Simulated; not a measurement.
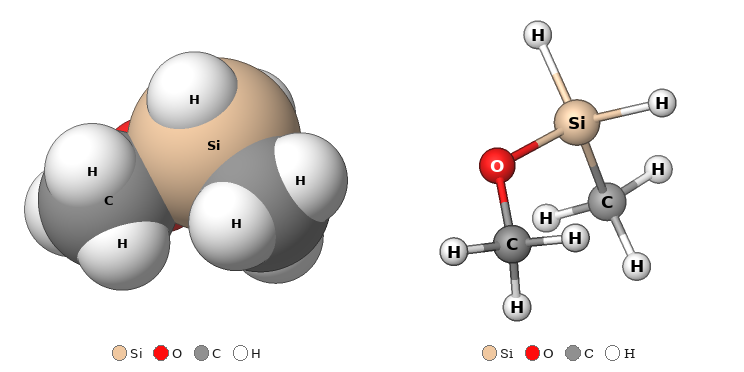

Two views of one molecule.

Computed geometry: PBE0-D4/def2-TZVP optimisation.

Identify the structure.

The molecule is C2H8OSi. The point group is C1. Coordination: 1 Si tetrahedral; 1 O bent; 2 C tetrahedral.

Timing: the PBE0-D4/def2-TZVP run behind this (12 atoms in its input) took 67 s of wall time on 4 threads of Arm Neoverse V2. The host was shared, and the program was a development build.
